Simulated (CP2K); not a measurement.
Consider thioformaldehyde at its PBE geometry (Å).

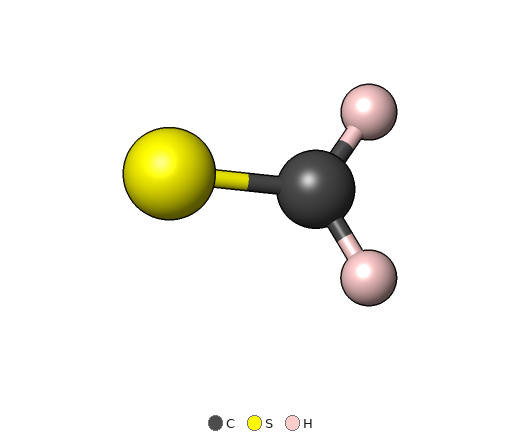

The molecule (carbon dark grey, sulfur yellow, hydrogen pink).

```xyz
4

C    -0.1071    0.0128    0.0251
S     1.4533   -0.1775   -0.3401
H    -0.6953    0.8621   -0.3461
H    -0.6510   -0.6974    0.6611
```

Method: CP2K XAS_TDP, all-electron GAPW, PBEh(45%), aug-cc-pVTZ, TDA, ZORA, spin–orbit coupling.

**Question.** Where do the S L₂,₃-edge lines lie, and how strong are they?

Leading lines: S2 159.04 eV. The leading line of an atom is its first one with 35 % of the strongest within 2.5 eV of its lowest line over the strength cut. 

The first six lines of each atom computed with a strength over 0.0003:

```tsv
atom	energy (eV)	states	strength, one atom
S2 (bonded to C)	159.04	1	0.0013
	161.08	1	0.0007
	163.64	3	0.0006
	164.28	1	0.0019
	164.49	1	0.0005
	164.50	1	0.0018
```

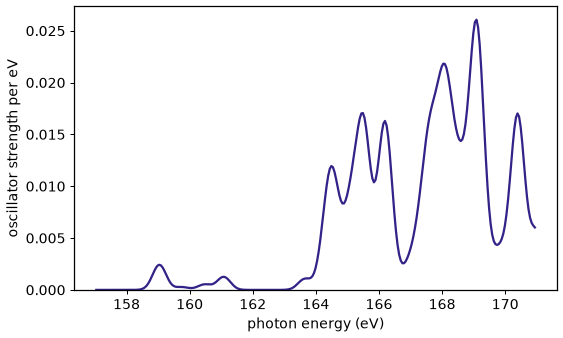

All atoms added, broadened by 0.5 eV.

Lines are vertical, at one geometry, with no vibrational structure. Without a correction of the core level, line positions, and the gaps between valence and Rydberg lines, follow the share of exact exchange. Rydberg lines, and the discretised continuum above threshold, depend on the basis and the box.

The run (CP2K, core-level spectrum, PBEh(45%), all-electron, CH2S, 4 atoms, basis aug-cc-pVTZ) took 40 s on 2 threads of Arm Neoverse V1, shared host.

[Banner, clock and machine lines of the logs are left out without a mark of their own.]

[Logs are printed without paths, hosts, clocks, repeated set-up lines and the standing remarks that a program may print on its own settings, such as how far it seeks lower states.]

[Hosts, paths, dates, database ids (printed as entryN), source tags and the programs' standing remarks are cut or masked in the printed files.]
